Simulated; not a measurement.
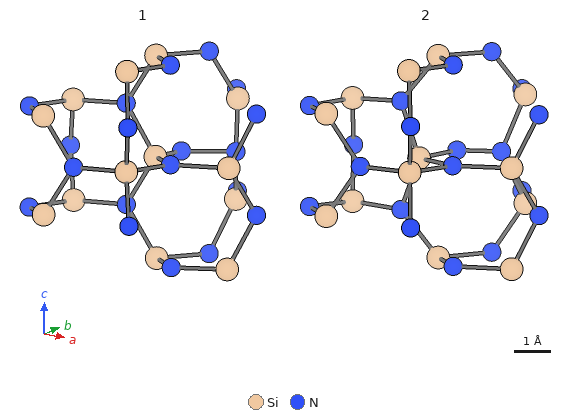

Two geometries of a defect cell of composition Si72N97 (cell charge +1), drawn at one scale. One is the start of a relaxation, the other its converged end. The picture is a ball-and-stick view of the atoms within 4.2 Å of the atom that moves most (axes of the cell of the calculation (origin shifted)), seen slightly off an axis.

The calculation used DFT, PBEsol, PAW, plane waves. Set-up: plane-wave cutoff 420 eV; k-point mesh 1 × 1 × 1; mesh shifted by (0.25, 0.25, 0.25); collinear spin; atoms relaxed in a fixed cell; force threshold 0.03 eV/Å; at most 80 steps.

Question: Which of the two is the end point?

Answer: Structure 2 is the relaxed one. Over 10 geometry steps the energy falls by 15.746 eV per cell of the calculation. The largest force component goes from 58 to 0.014 eV/Å. The largest move is that of a Si atom, 0.63 Å along [−2 −3 0]. Largest moves by element: Si 0.63 Å, N 0.54 Å. The cell doesn't change. Near-neighbour distances that change, for instance: N–Si 3.081 → 2.278 Å, Si–Si 3.043 → 3.827 Å, Si–Si 3.095 → 3.827 Å, N–Si 1.193 → 1.832 Å. Bond angles that change, for instance: Si–N–N 86.5° → 109.2°, Si–N–N 89.5° → 109.0°, Si–N–Si 119.2° → 101.4°. Cost: 27 s on 1 × NVIDIA GB200 with 8 threads of Arm Neoverse-V2, peak memory 2.3 GiB.

Limits of the set-up: the cell is charged, on a uniform background, and energies carry no finite-size correction.
